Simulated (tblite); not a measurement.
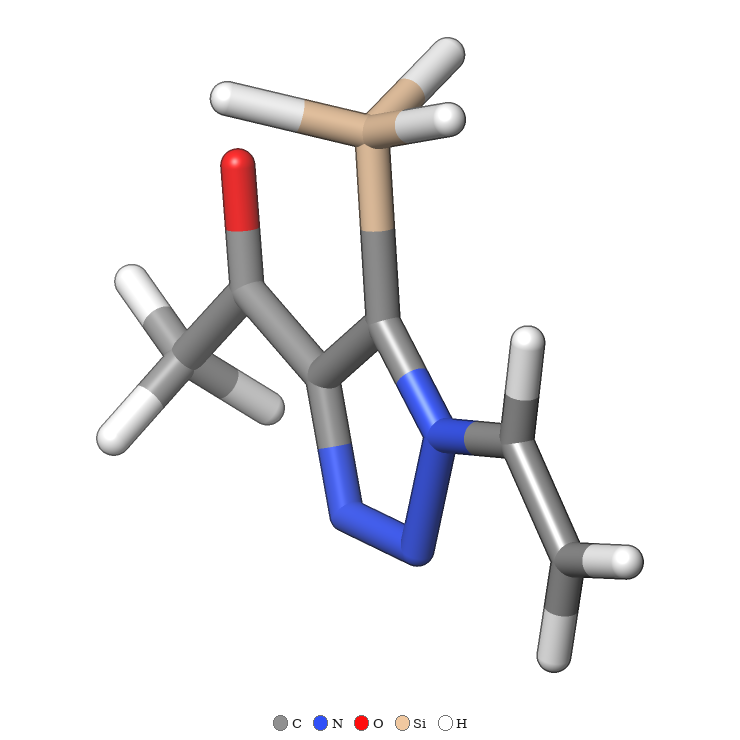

Stick drawing of a structure.

The computed structure is the end point of a GFN2-xTB optimisation. A GFN2-xTB frequency run at this geometry shows a minimum.

Description:

The molecule is C6H9N3OSi. Its SMILES string is `C=Cn1nnc(C(C)=O)c1[SiH3]`. Independent rings (smallest set): 1 of 5 members, 1 of them aromatic. Among its groups: ketone, alkene, Si–H bond. This geometry has Cs symmetry. Coordination: 5 C trigonal planar; 1 N trigonal planar; 2 N bent; 1 C tetrahedral; 1 Si tetrahedral.
